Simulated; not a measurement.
# Si on the Hf(0001) surface

Si atoms on one face of a Hf(0001) slab of four planes, one for every nine atoms of the outermost plane. The atoms were relaxed with PBE. Deeper planes are drawn paler.

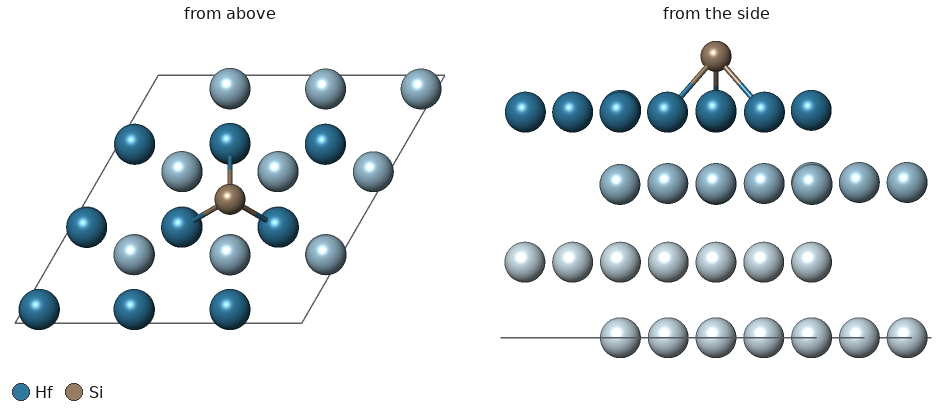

Each Si sits in a hollow between three atoms, 1.85 Å above the outermost plane of Hf, with Si–Hf distances of 2.65 Å. No atom of the second plane lies below it, which makes it the fcc hollow. Whether another site would be lower in energy isn't told by this run.

Cost of the run (relaxation of atoms, PBE, Hf36Si, 37 atoms, k-mesh 4×4×1, cutoff 420 eV): 26 min of wall time on 4 threads of Arm Neoverse V1, shared host.
